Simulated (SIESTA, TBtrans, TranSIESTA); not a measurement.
# Transport through 11 atomic layers of ZnS(001), S-terminated, between Pd(100) leads (relaxed at zero bias, lead layers held), part 2 of 4

Which level of theory is enough for the transmission of 11 atomic layers of ZnS(001), S-terminated, between Pd(100) leads (relaxed at zero bias, lead layers held)? The current runs along the third cell vector; the first and last atoms are layers of the leads.

SIESTA 5.4.2, TranSIESTA 5.4.2 and TBtrans 5.4.2; PBE, numerical atomic orbitals (DZP), PseudoDojo norm-conserving files converted to PSML; other levels are named step by step (the session's first sound run).

So far. Step 2 (Relaxation with the leads held): The path lists 5 of the run's 6 geometries; the energy of the last one is missing from the table. From the first geometry to the last the energy changes by -0.150 eV. Step 3 (Bulk run of the lead): SIESTA lists orbital radii in bohr. The longest on the lead's atoms, 7.50 bohr, is 3.97 Å, so two such orbitals overlap up to 7.94 Å; the nearest atoms of layers two apart are 10.05 Å apart.

In doubt: a PseudoDojo file used here is known to give poor structures and forces, which bears on pressures, cells, forces and phonons.

### 4. Self-consistent junction, 0 V

This step: PBE, numerical atomic orbitals (DZP), PseudoDojo norm-conserving files converted to PSML; open system by non-equilibrium Green functions (TranSIESTA 5.4.2).

System of this step: 11 atomic layers of ZnS(001), S-terminated, between Pd(100) leads as built, then relaxed. The cell holds 37 atoms: 26 Pd, 6 S and 5 Zn. Its edges and angles: a = 3.940 Å, b = 3.940 Å, c = 40.133 Å, α = 90.0°, β = 90.0°, γ = 90.0°. Regions: left electrode layer, 8 atoms (8 Pd); scattering region, 21 atoms (10 Pd, 6 S and 5 Zn); right electrode layer, 8 atoms (8 Pd). The structure's axis is c.

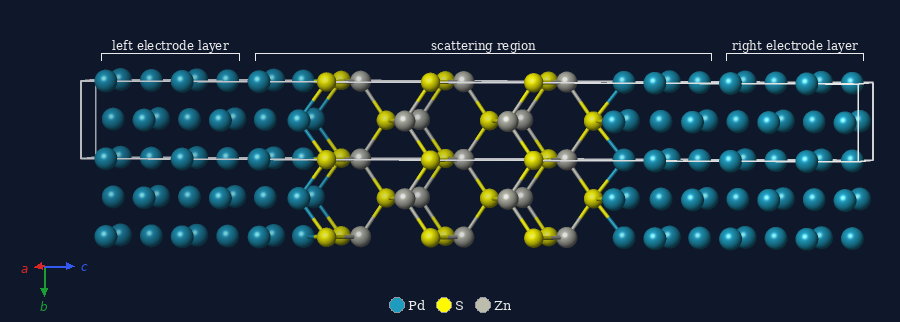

The cell of this step (palladium blue, sulfur yellow, zinc light grey). 1×2×1 cells are drawn. Some periodic images of atoms are drawn too.

The scattering region is made self-consistent with the leads attached; the density comes from a contour in the complex plane, and the charge is free to flow in or out.

Input file DEV.fdf:

```
SystemLabel DEV
NumberOfAtoms 37
NumberOfSpecies 3
%block ChemicalSpeciesLabel
  1 46 Pd
  2 16 S
  3 30 Zn
%endblock ChemicalSpeciesLabel
LatticeConstant 1.0 Ang
%block LatticeVectors
  3.940000 0.000000 0.000000
  0.000000 3.940000 0.000000
  0.000000 0.000000 40.133425
%endblock LatticeVectors
AtomicCoordinatesFormat Ang
%block AtomicCoordinatesAndAtomicSpecies
  0.000000 0.000000 0.985000 1
  1.970000 1.970000 0.985000 1
  1.970000 0.000000 2.955000 1
  0.000000 1.970000 2.955000 1
  0.000000 0.000000 4.925000 1
  1.970000 1.970000 4.925000 1
  1.970000 0.000000 6.895000 1
  0.000000 1.970000 6.895000 1
  0.000000 0.000000 8.896941 1
  1.970000 1.970000 8.836496 1
  1.970000 0.000000 10.802006 1
  -0.000000 1.970000 10.951852 1
  -0.000000 -0.000000 12.381287 2
  1.970000 0.000000 13.760049 3
  1.970000 1.970000 15.085469 2
  0.000000 1.970000 16.419584 3
  -0.000000 0.000000 17.750244 2
  1.970000 0.000000 19.082770 3
  1.970000 1.970000 20.414741 2
  0.000000 1.970000 21.745934 3
  -0.000000 -0.000000 23.078818 2
  1.970000 -0.000000 24.404561 3
  1.970000 1.970000 25.782471 2
  1.970000 -0.000000 27.362887 1
  0.000000 1.970000 27.211932 1
  -0.000000 0.000000 29.329501 1
  1.970000 1.970000 29.268026 1
  1.970000 -0.000000 31.264208 1
  -0.000000 1.970000 31.271044 1
  0.000000 0.000000 33.238425 1
  1.970000 1.970000 33.238425 1
  1.970000 0.000000 35.208425 1
  0.000000 1.970000 35.208425 1
  0.000000 0.000000 37.178425 1
  1.970000 1.970000 37.178425 1
  1.970000 0.000000 39.148425 1
  0.000000 1.970000 39.148425 1
%endblock AtomicCoordinatesAndAtomicSpecies
XC.Functional GGA
XC.Authors PBE
PAO.BasisSize DZP
PAO.EnergyShift 0.01 Ry
PAO.SplitNorm 0.15
Mesh.Cutoff 300 Ry
ElectronicTemperature 300 K
Spin non-polarized
MaxSCFIterations 200
SCF.MustConverge true
SCF.DM.Tolerance 0.002
SCF.H.Tolerance 0.03 eV
TS.SCF.DM.Tolerance 0.0001
TS.SCF.H.Tolerance 2.205e-04 Ry
SCF.Mixer.Method Pulay
SCF.Mixer.Weight 0.05
SCF.Mixer.History 10
WriteMullikenPop 1
%block kgrid.MonkhorstPack
  8 0 0 0.0
  0 8 0 0.0
  0 0 2 0.0
%endblock kgrid.MonkhorstPack
%block TS.Elecs
  Left
  Right
%endblock TS.Elecs
%block TS.Elec.Left
  HS ELEC.TSHS
  DM-init bulk
  chemical-potential Left
  semi-inf-direction -A3
  electrode-position 1
  bulk true
  Eta 0.0001 eV
  Out-of-core false
  tbt.Out-of-core false
%endblock TS.Elec.Left
%block TS.Elec.Right
  HS ELEC.TSHS
  DM-init bulk
  chemical-potential Right
  semi-inf-direction +A3
  electrode-position end -1
  bulk true
  Eta 0.0001 eV
  Out-of-core false
  tbt.Out-of-core false
%endblock TS.Elec.Right
%block TS.ChemPots
  Left
  Right
%endblock TS.ChemPots
%block TS.ChemPot.Left
  mu V/2
  contour.eq
    begin
      C-Left
      T-Left
    end
%endblock TS.ChemPot.Left
%block TS.Contour.C-Left
  part circle
  from -150.0 eV + V/2 to -10 kT + V/2
  points 40
  method g-legendre
%endblock TS.Contour.C-Left
%block TS.Contour.T-Left
  part tail
  from prev to inf
  points 10
  method g-fermi
%endblock TS.Contour.T-Left
%block TS.ChemPot.Right
  mu -V/2
  contour.eq
    begin
      C-Right
      T-Right
    end
%endblock TS.ChemPot.Right
%block TS.Contour.C-Right
  part circle
  from -150.0 eV - V/2 to -10 kT - V/2
  points 40
  method g-legendre
%endblock TS.Contour.C-Right
%block TS.Contour.T-Right
  part tail
  from prev to inf
  points 10
  method g-fermi
%endblock TS.Contour.T-Right
TS.Elecs.Neglect.Principal true
TS.Contours.Eq.Pole 2.5 eV
%block TS.Contours.nEq
  neq
%endblock TS.Contours.nEq
%block TS.Contour.nEq.neq
  part line
  from -|V|/2 - 5 kT to |V|/2 + 5 kT
  delta 0.02 eV
  method mid-rule
%endblock TS.Contour.nEq.neq
Diag.ParallelOverK true
SaveElectrostaticPotential true
DM.UseSaveDM true
SolutionMethod transiesta
TS.Voltage 0 eV
TS.SCF.dQ.Converge false
TS.Contours.nEq.Eta 0.005 eV
```

Started as:

```
$ OMP_NUM_THREADS=1 mpirun -n 4 siesta DEV.fdf > dzp.scf0.out
```

Log:

```text
[set-up: chosen lines alone; mixer, timer, moment and ruler lines and repeats of a warning are left out throughout]
                           *  WELCOME TO SIESTA  *
reinit: Reading from file DEV.fdf
reinit: System Label: DEV
Semicore shell(s) with  8 electrons included in the valence for Pd
Semicore shell(s) with  8 electrons included in the valence for Zn
# WARNING: This information might be incomplete!
siesta: System type = bulk
initatomlists: Number of atoms, orbitals, and projectors:     37   667   666
redata: Spin configuration                          = none
redata: Mesh Cutoff                                 =   300.0000 Ry
redata: Max. number of SCF Iter                     =      200
Total number of electrons:   604.000000
siesta: k-grid: Number of k-points = 77
Electrode: Left has very few k-points in the semi-infinite direction, at least 20 is recommended.
ts: Voltage                                         =    0.0000 Volts
ts: Electronic temperature                          =  300.000000 K
ts: Solution method                                 =    BTD
ts:           >> Electrodes <<
ts: >> Left
ts:   Semi-infinite direction for electrode         = negative wrt. E3
ts:   Chemical shift                                =    0.000000 eV
ts:   Electronic temperature                        =  300.000000 K
ts:   Bulk H, S in electrode region                 =    T
ts: >> Right
ts:   Semi-infinite direction for electrode         = positive wrt. E3
ts:   Chemical shift                                =    0.000000 eV
ts:   Electronic temperature                        =  300.000000 K
ts:   Bulk H, S in electrode region                 =    T
ts:            >> Residual contour <<
ts:    Number of poles                              =   16
ts:          >> Equilibrium contour <<
 Left principal cell is perfect!
 Right principal cell is perfect!
Attempting to read DM, EDM from TSDE file... Failed...
Attempting to read DM from file... Failed...
transiesta: Initialization run using siesta
InitMesh: MESH = 48 x 48 x 432 = 995328
InitMesh: Mesh cutoff (required, used) =   300.000   320.226 Ry
[...]
iscf     Eharris(eV)        E_KS(eV)     FreeEng(eV)     dDmax    Ef(eV) dHmax(eV)
   scf:    1   -47178.745969   -99828.040417   -99828.152756  1.328295 -1.269786**********
   scf:    2  2923100.336889   793862.710398   793862.660773121.220934-43.917063**********
   scf:    3  -413308.154618   -65538.251764   -65538.362981113.926193 -6.033507**********
   scf:    4  -109334.716813  -124170.981365  -124171.041524  7.508915 -4.151548572.397409
   scf:    5  -124509.513729  -124962.301109  -124962.375350  0.367638 -4.445924392.440924
   scf:    6     3048.513203   -86716.066477   -86716.140755  7.166335 -7.378939**********
   scf:    7  -113955.763976  -101185.504143  -101185.591352  0.518129 -6.773533**********
   scf:    8  -133800.313211  -123425.574972  -123425.654624  5.300394 -5.691965619.038378
   scf:    9  -126132.707192  -124968.739977  -124968.825014  1.283299 -5.469716386.194521
   scf:   10  -123187.450044  -125571.432130  -125571.534602  0.446031 -4.565906248.093296
   scf:   11  -125621.946761  -125601.823183  -125601.929632  0.066867 -4.549441242.418248
   scf:   12  -124281.117436  -125708.485296  -125708.604551  0.311050 -5.346069183.667404
   scf:   13  -126129.217744  -126038.940498  -126039.055933  0.252306 -5.275077 26.300076
   scf:   14  -126008.672408  -126054.141146  -126054.268615  0.130259 -5.393476 23.863827
   scf:   15  -126033.855116  -126058.689545  -126058.813122  0.089554 -5.268627 30.604197
   scf:   16  -126015.552854  -126047.927678  -126048.062338  0.089264 -5.410111 51.946020
   scf:   17  -126027.575077  -126061.663609  -126061.784429  0.087529 -5.463936 26.651423
   scf:   18  -126059.930300  -126067.450690  -126067.581459  0.076861 -5.599625 18.278107
   scf:   19  -126065.923881  -126068.488082  -126068.616054  0.022691 -5.640175  6.286373
   scf:   20  -126066.023629  -126067.557369  -126067.685483  0.017128 -5.692453 14.215033
   scf:   21  -126068.456917  -126068.157120  -126068.286546  0.009439 -5.700070 12.994146
   scf:   22  -126069.114923  -126069.500764  -126069.633138  0.014510 -5.693516  2.367294
   scf:   23  -126069.547069  -126069.537663  -126069.669876  0.002844 -5.689384  0.338136
   scf:   24  -126069.536963  -126069.539416  -126069.671746  0.002386 -5.687816  0.611203
[... further lines left out ...]
ts-q:     0.044   142.804    -0.071   142.804    -0.049 -0.317E+03
ts-scf:   13   100737.411203   100738.717724   100738.717724  0.028995 -5.689936685.792098
ts-q:     0.041   142.804    -0.063   142.804    -0.049 -0.317E+03
ts-scf:   14   100738.800722   100745.737945   100745.737945  0.154647 -5.689936  0.448914
ts-q:     0.041   142.804    -0.063   142.804    -0.049 -0.317E+03
ts-scf:   15   100745.737378   100745.737713   100745.737713  0.000064 -5.689936  0.066615
ts-q:     0.041   142.804    -0.063   142.804    -0.049 -0.317E+03
ts-scf:   16   100745.737882   100745.737772   100745.737772  0.000008 -5.689936  0.063476
ts-q:     0.041   142.804    -0.063   142.804    -0.049 -0.317E+03
ts-scf:   17   100745.737720   100745.737953   100745.737953  0.000005 -5.689936  0.061592
ts-q:     0.041   142.804    -0.063   142.804    -0.049 -0.317E+03
ts-scf:   18   100745.738069   100745.738032   100745.738032  0.000006 -5.689936  0.057026
ts-q:     0.041   142.804    -0.063   142.804    -0.049 -0.317E+03
ts-scf:   19   100745.738099   100745.738129   100745.738129  0.000005 -5.689936  0.054175
ts-q:     0.041   142.804    -0.063   142.804    -0.049 -0.317E+03
ts-scf:   20   100745.738195   100745.738221   100745.738221  0.000005 -5.689936  0.051464
ts-q:     0.041   142.804    -0.063   142.804    -0.049 -0.317E+03
ts-scf:   21   100745.738281   100745.738309   100745.738309  0.000004 -5.689936  0.048887
ts-q:     0.041   142.804    -0.063   142.804    -0.049 -0.317E+03
ts-scf:   22   100745.738381   100745.738385   100745.738385  0.000005 -5.689936  0.046457
ts-q:     0.041   142.804    -0.063   142.804    -0.049 -0.317E+03
ts-scf:   23   100745.738439   100745.738465   100745.738465  0.000004 -5.689936  0.044131
ts-q:     0.041   142.804    -0.063   142.804    -0.049 -0.317E+03
ts-scf:   24   100745.739486   100745.739981   100745.739981  0.000073 -5.689936  0.000019
SCF Convergence by DM+H criterion
max |DM_out - DM_in|         :     0.0000731100
max |H_out - H_in|      (eV) :     0.0000194919
     Q(TS) - Q(dev)          :  -317.2680456454
SCF cycle converged after 24 iterations
[...]
siesta: E_KS(eV) =           121032.2412
[...]
transiesta: Charge distribution, target =    604.00000
Total charge                  [Q]  :    286.73195
Device                        [D]  :      0.04116
Left                          [E1] :   142.80365
Left                 / device [C1] :    -0.06349
Right                         [E2] :   142.80365
Right                / device [C2] :    -0.04936
Other                         [O]  :      1.19635
Excess charge                [dQ]  : -3.17268E+02
[...]
siesta: Final energy (eV):
siesta:  Band Struct. = -279283.614401
siesta:       Kinetic =   19740.626196
siesta:       Hartree =-1410215.782675
siesta:         Edftu =       0.000000
siesta:       Eso     =       0.000000
siesta:    Ext. field =       0.000000
siesta:         Exch. =  -10980.001375
siesta:         Corr. =    -603.225343
siesta:     Bulk bias =       0.000000
siesta:   Exch.-corr. =  -11583.226718
siesta:  Ion-electron = 1469172.379544
siesta:       Ion-ion =   53918.244822
siesta:       Ekinion =       0.000000
siesta: D3 dispersion =       0.000000
siesta:         Total =  121032.241168
ts:         E-dN  =       0.000000
ts:     Band Stru =     148.110907
ts:       Kinetic =       0.974057
ts:      Ion-elec = 1468625.530495
ts:         Total =  100745.739981
siesta:         Fermi =      -5.689936
[...]
WARNING: BASIS_ENTHALPY and BASIS_HARRIS_ENTHALPY files are deprecated. They will be removed in future releases.
[...]
Job completed
Job completed
```

Run time: 40 min. Hardware: 4 MPI ranks of Arm Neoverse V2, shared host; peak memory 1.6 GiB.

The run finished; it serves as a test, and its numbers are not taken as the result.

The cycle met its tolerances with 317 electrons missing, so this case is not a sound solution and its transmission is not used. The charge balance is the check that shows it.

### 5. The junction at zero bias, case periodic cell

This step: PBE, numerical atomic orbitals (DZP), PseudoDojo norm-conserving files converted to PSML; periodic run of the junction (SIESTA 5.4.2).

Changed here: periodic cell. A periodic run needs no contour and no self-energies in its cycle; at zero bias it agrees with the open one where the leads screen well.

Changes to DEV.fdf since step 4:

```diff
@@ -64,6 +64,4 @@
 SCF.MustConverge true
-SCF.DM.Tolerance 0.002
-SCF.H.Tolerance 0.03 eV
-TS.SCF.DM.Tolerance 0.0001
-TS.SCF.H.Tolerance 2.205e-04 Ry
+SCF.DM.Tolerance 0.0001
+SCF.H.Tolerance 0.001 eV
 SCF.Mixer.Method Pulay
@@ -161,5 +159,3 @@
 DM.UseSaveDM true
-SolutionMethod transiesta
-TS.Voltage 0 eV
-TS.SCF.dQ.Converge false
-TS.Contours.nEq.Eta 0.005 eV
+SolutionMethod diagon
+TS.HS.Save true
```

Started as:

```
$ OMP_NUM_THREADS=1 mpirun -n 4 siesta DEV.fdf > periodic.scf0.out
```

Log:

```text
[...]
initatomlists: Number of atoms, orbitals, and projectors:     37   667   666
siesta: k-grid: Number of k-points = 77
Attempting to read DM from file... Failed...
InitMesh: MESH = 48 x 48 x 432 = 995328
[...]
iscf     Eharris(eV)        E_KS(eV)     FreeEng(eV)     dDmax    Ef(eV) dHmax(eV)
[...]
scf:   45  -126069.548056  -126069.548055  -126069.682817  0.000068 -4.261905  0.001958
   scf:   46  -126069.548054  -126069.548054  -126069.682817  0.000042 -4.261949  0.001539
   scf:   47  -126069.548056  -126069.548055  -126069.682817  0.000017 -4.261967  0.001730
   scf:   48  -126069.548059  -126069.548057  -126069.682818  0.000021 -4.261941  0.000935
[...]
SCF Convergence by DM+H criterion
max |DM_out - DM_in|         :     0.0000213842
max |H_out - H_in|      (eV) :     0.0009347609
SCF cycle converged after 48 iterations
siesta:         Total = -126069.548057
siesta:         Fermi =      -4.261941
Job completed
```

The job ended after 17 min (4 MPI ranks; peak memory 1.6 GiB).

Counted from each run's Fermi level, the end layer's on-site energies lie 0.0059 eV from those of the bulk electrode, a small step on average.

(Continued in part 3 of 4.)

[Logs are printed without paths, hosts, clocks, repeated set-up lines and the standing remarks that a program may print on its own settings, such as how far it seeks lower states.]

[Hosts, paths, dates, database ids (printed as entryN), source tags and the programs' standing remarks are cut or masked in the printed files.]

[The hand estimate by Mott's formula is printed only where it lies within 25 % of the full integral.]
